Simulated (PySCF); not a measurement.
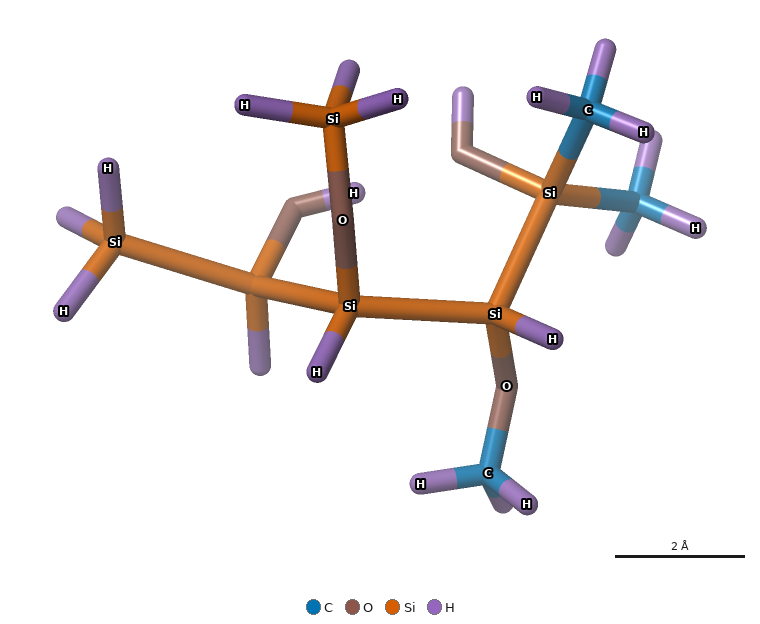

Fig. 1: The structure as given in the input (stick view, seen at a tilt).

**C3H20O4Si6: NMR shielding calculation**

System: C3H20O4Si6.
Method: GIAO CAM-B3LYP/6-31G* NMR shielding, non-relativistic, gas phase (PySCF 2.14.0).

The geometry comes from this level: GFN2-xTB. Figures and captions count atoms from 1; the log counts them from 0 in places.

The input
```
{"job": {"xc": "CAM-B3LYP", "basis": "6-31G*", "kind": "nmr", "pop": false}, "charge": 0, "multiplicity": 1}
C     -0.810739    -2.098266    -3.056821
O     -1.255375    -1.412724    -1.930681
Si    -0.892002     0.125439    -1.491303
Si     1.406924     0.284484    -1.157199
O      1.609606     1.755435    -0.444236
Si     1.669300     2.786253     0.787840
Si     2.327933    -1.294065     0.284685
O      1.389142    -1.348386     1.618874
Si     4.446095    -1.023245     1.174979
Si    -2.177342     0.353089     0.415587
C     -2.562910     2.188129     0.776801
C     -3.803844    -0.632270     0.643325
O     -1.107987    -0.151314     1.586649
H      0.280957    -2.158472    -3.073128
H     -1.144882    -1.595591    -3.967695
H     -1.226798    -3.105955    -3.030816
H     -1.426831     1.018075    -2.561857
H      2.242754     0.465764    -2.369950
H      0.927723     3.966699     0.342769
H      3.079615     3.073792     1.041612
H      1.033050     2.175974     1.957177
H      2.182118    -2.616012    -0.387188
H      0.469843    -1.057343     1.605940
H      4.821444    -1.958737     2.244613
H      4.659521     0.315891     1.742806
H      5.482264    -1.184424     0.143543
H     -3.040028     2.326663     1.743778
H     -1.644222     2.768701     0.780496
H     -3.218447     2.619422     0.028249
H     -4.544932    -0.340711    -0.093717
H     -3.625217    -1.696437     0.518429
H     -4.245417    -0.484979     1.627255
H     -1.318254    -0.031771     2.511103
```

The first line tells a small driver script what to run in PySCF; the rest is the geometry in Å.

Command:
```bash
OMP_NUM_THREADS=1 python <driver script> task.json out
```

Log
```
coarse grid: 29752 points
cycle   1  E = -2163.9051028245  dE =  1.366e+00  |g| = 1.391e+00  |ddm| = 5.009e+00
cycle   2  E = -2163.6306560279  dE =  2.744e-01  |g| = 1.868e+00  |ddm| = 2.977e+00
cycle   3  E = -2164.2851657019  dE = -6.545e-01  |g| = 1.116e-01  |ddm| = 1.895e+00
cycle   4  E = -2164.2873452559  dE = -2.180e-03  |g| = 6.208e-02  |ddm| = 1.461e-01
cycle   5  E = -2164.2881910951  dE = -8.458e-04  |g| = 1.278e-02  |ddm| = 5.992e-02
cycle   6  E = -2164.2882201889  dE = -2.909e-05  |g| = 4.811e-03  |ddm| = 1.489e-02
cycle   7  E = -2164.2882254217  dE = -5.233e-06  |g| = 6.676e-04  |ddm| = 4.896e-03
final grid: 257456 points
cycle   8  E = -2164.1123742187  dE = -2.621e-05  |g| = 4.490e-03  |ddm| = 1.851e-02
cycle   9  E = -2164.1123756439  dE = -1.425e-06  |g| = 4.157e-03  |ddm| = 7.749e-03
cycle  10  E = -2164.1123796808  dE = -4.037e-06  |g| = 4.418e-04  |ddm| = 3.299e-03
cycle  11  E = -2164.1123797156  dE = -3.477e-08  |g| = 2.349e-04  |ddm| = 6.367e-04
cycle  12  E = -2164.1123797270  dE = -1.141e-08  |g| = 4.383e-05  |ddm| = 2.781e-04
cycle  13  E = -2164.1123797276  dE = -5.830e-10  |g| = 7.960e-06  |ddm| = 7.173e-05
```

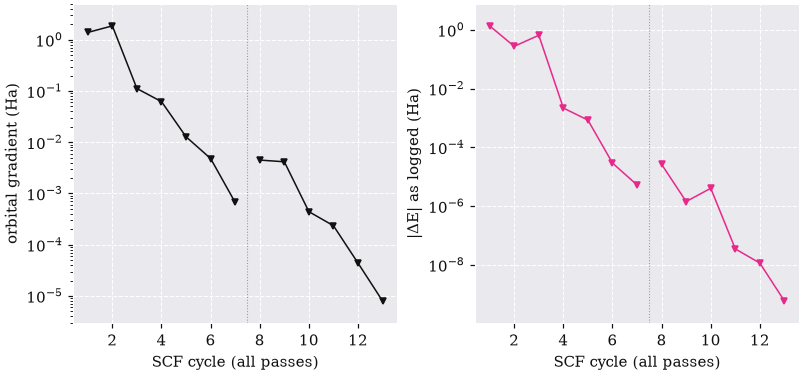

Fig. 2: Convergence of the self-consistent field: orbital gradient and size of the energy change against the SCF cycle. The dotted line marks the change from a coarse to the final integration grid. The first 7 cycles use a coarse grid, the final grid takes over at cycle 8, and the field converges after 13 cycles in all.

```
converged SCF energy = -2164.1123797276

GIAO shielding tensors (ppm)
atom      isotropic    diamagn.    paramagn.     s11        s22        s33       span
  0 C      142.044     243.333    -101.288    115.826    118.689    191.618     75.792
  1 O      353.544     397.737     -44.192    300.249    369.216    391.168     90.920
  2 Si     408.902     885.610    -476.708    344.343    386.099    496.263    151.920
  3 Si     406.147     883.871    -477.725    339.210    394.271    484.960    145.750
  4 O      356.613     399.272     -42.659    264.516    393.123    412.199    147.683
  5 Si     433.108     883.957    -450.849    399.192    405.237    494.896     95.704
  6 Si     414.389     883.876    -469.488    346.905    384.149    512.112    165.207
  7 O      342.664     402.351     -59.686    276.413    349.396    402.184    125.771
  8 Si     500.907     881.334    -380.427    485.674    498.125    518.922     33.248
  9 Si     387.752     883.637    -495.885    360.647    373.433    429.175     68.528
 10 C      190.250     254.128     -63.877    180.061    192.103    198.588     18.527
 11 C      190.863     250.973     -60.110    179.763    192.167    200.658     20.895
 12 O      296.588     400.045    -103.457    281.052    291.843    316.868     35.816
 13 H       29.183      30.859      -1.677     24.570     28.218     34.761     10.191
 14 H       28.923      28.630       0.293     25.107     26.306     35.357     10.250
 15 H       28.583      29.449      -0.866     24.278     26.297     35.175     10.897
 16 H       26.585      32.776      -6.191     23.803     25.607     30.345      6.542
 17 H       26.127      31.573      -5.446     22.953     25.441     29.988      7.034
 18 H       27.325      31.695      -4.370     23.945     25.533     32.498      8.552
 19 H       27.157      31.019      -3.862     23.210     25.579     32.682      9.473
 20 H       27.100      35.198      -8.098     24.150     27.333     29.818      5.667
 21 H       26.319      32.065      -5.746     23.648     25.021     30.288      6.640
 22 H       28.794      34.870      -6.076     15.923     20.277     50.182     34.259
 23 H       28.589      29.202      -0.613     25.271     26.521     33.974      8.703
 24 H       28.706      31.001      -2.294     24.951     28.184     32.985      8.034
 25 H       29.034      28.934       0.099     25.809     26.657     34.634      8.825
 26 H       32.260      31.329       0.931     28.776     29.787     38.217      9.441
 27 H       32.091      35.273      -3.182     27.009     31.037     38.229     11.220
 28 H       32.354      31.503       0.852     28.797     29.396     38.871     10.074
 29 H       32.334      29.955       2.378     28.433     29.541     39.027     10.594
 30 H       31.758      32.026      -0.267     27.152     30.530     37.593     10.440
 31 H       32.125      30.079       2.045     28.342     29.896     38.136      9.795
 32 H       31.561      33.530      -1.968     23.308     28.129     43.247     19.939
```

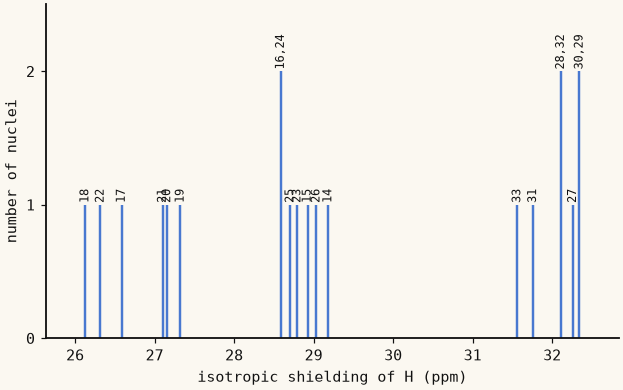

Fig. 3: Isotropic shieldings of the hydrogen nuclei in this fixed geometry, labelled by atom number; shielding grows to the right, so chemical shift grows to the left. The least shielded is H18 (26.1 ppm), the most shielded H29 (32.4 ppm).

Key numbers

```json
{"quantity": "outcome", "value": "converged"}
{"quantity": "total energy", "value": "−2164.112380 hartree"}
{"quantity": "HOMO", "value": "−7.92 eV"}
{"quantity": "LUMO", "value": "−0.07 eV"}
{"quantity": "dipole moment", "value": "3.61 D"}
{"quantity": "isotropic shielding, C", "value": "142.0 to 190.9 ppm"}
{"quantity": "isotropic shielding, O", "value": "296.6 to 356.6 ppm"}
{"quantity": "isotropic shielding, Si", "value": "387.8 to 500.9 ppm"}
{"quantity": "isotropic shielding, H", "value": "26.1 to 32.4 ppm"}
{"quantity": "hardware", "value": "1 CPU thread, shared host"}
{"quantity": "wall time", "value": "2.1 min"}
{"quantity": "peak memory", "value": "1.7 GiB"}
```

Hardware used: one thread of Intel Xeon Platinum 8581C. The machine was shared with other jobs.
